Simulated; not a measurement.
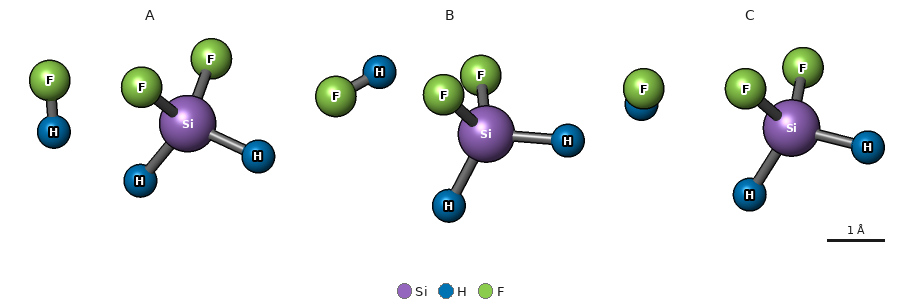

3 geometries from one relaxation of SiH$_{3}$F$_{3}$, in shuffled order. The picture is a ball-and-stick view, seen at a tilt.

The run was meant to prepare an end point of a later path (reaction) calculation, from a guessed geometry; whether the relaxed structure still is that end point isn't judged here.

Theory: RKS PBE0/def2-SVP. (no spin polarisation; force threshold 0.03 eV/Å; at most 50 steps)

Question: Order the frames from highest to lowest energy.

Answer: A, C, B. They are steps 0, 18, 31, at +5.50 kcal/mol, +3.61 kcal/mol relative to the last. Over 24 accepted moves (31 points after the start) the energy falls by 5.50 kcal/mol. The largest force component goes from 0.36 to 0.0079 eV/Å. The line search rejected the trial steps at points 2, 9, 11, 16, 20, 26, 30 of the run, counted from 0. The forces were under the threshold at step 7 (counted from 0), but the run went on from there. An H atom moves most after the best rigid fit: 1.17 Å. Largest moves by element: H 1.17 Å, F 0.62 Å, Si 0.21 Å. Some distances before and after: F–Si 1.606 → 1.634 Å, H–Si 1.470 → 1.475 Å, F–H 0.923 → 0.928 Å. Bond angles that change, for instance: F–Si–F 110.3° → 107.2°, H–Si–H 112.2° → 115.1°.

Timing: the PBE0/def2-SVP relaxation behind this (7 atoms in its input) took 36 s of wall time on one thread of AMD EPYC 9R45 (Zen 5), with a peak memory of 0.15 GiB. Command: `dft run input.yaml --threads 1 --pin off --max-ram 2048MiB --backend cpu --events-out ev --progress --plain --runs-dir out`. The host was shared, and the program was a development build.
